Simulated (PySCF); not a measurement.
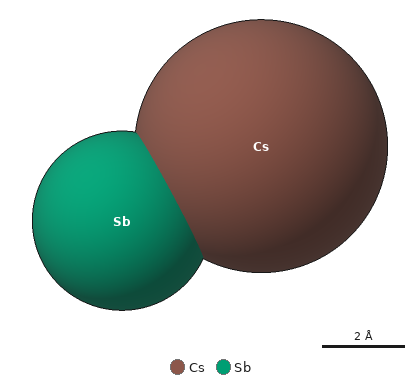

A diatomic species, drawn at its M06-L/def2-SVPD (UKS) bond length. Charge −1, quartet. Singly occupied orbitals: π↑↑ σ↑. Program: PySCF 2.14.0; Cs def2-SVPD with ECP46, Sb def2-SVPD with ECP28; scalar-relativistic core potentials.

Give the equilibrium distance, the harmonic wavenumber and the dissociation energy to ground-configuration atoms with M06-L/def2-SVPD (UKS); MP2/def2-SVPD (UHF); SCS-MP2/def2-SVPD (UHF).

The species is CsSb(-).

| level | r_e (Å) | ω_e (cm⁻¹) | D_e (eV) |
| --- | --- | --- | --- |
| M06-L/def2-SVPD (UKS) | 3.899 | 73 | 1.34 |
| MP2/def2-SVPD (UHF) | 3.931 | 69 | 1.25 |
| SCS-MP2/def2-SVPD (UHF) | 3.951 | 68 | 1.25 |
